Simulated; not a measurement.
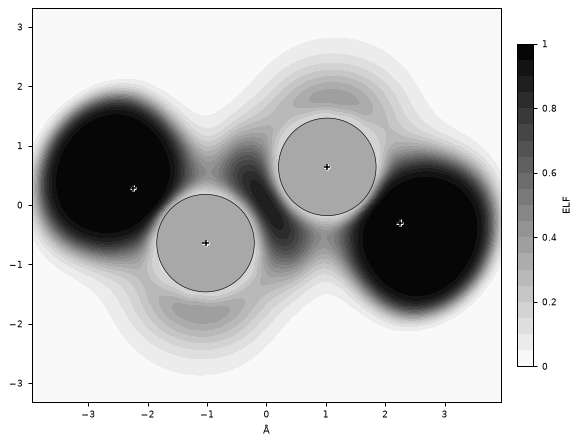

The ELF on a plane through atoms (crosses mark nuclei in the plane; grey discs cover the cores).

Computed with RKS PBE0-D4/def2-TZVP.

Candidates:
A. H4OSn
B. Ge2H6
C. C3H9Cl3InP

Which candidate gave the map?

Answer. Candidate B: Ge2H6 on the plane of atoms Ge1, Ge2 and H5, which holds Ge and H. Ge–Ge (2.42 Å): the ELF peaks at about 0.85 between the atoms (a shared electron pair). Ge–H (1.54 Å): the ELF climbs to about 1 towards the hydrogen.

Time and hardware: 3 timed runs behind this (PBE0-D4/def2-TZVP single point; inputs of 6 to 17 atoms) needed 3.2 to 42 s of wall time each, on 4 threads of Intel Xeon at 2.5 GHz. The hosts were shared, and the program was a development build.
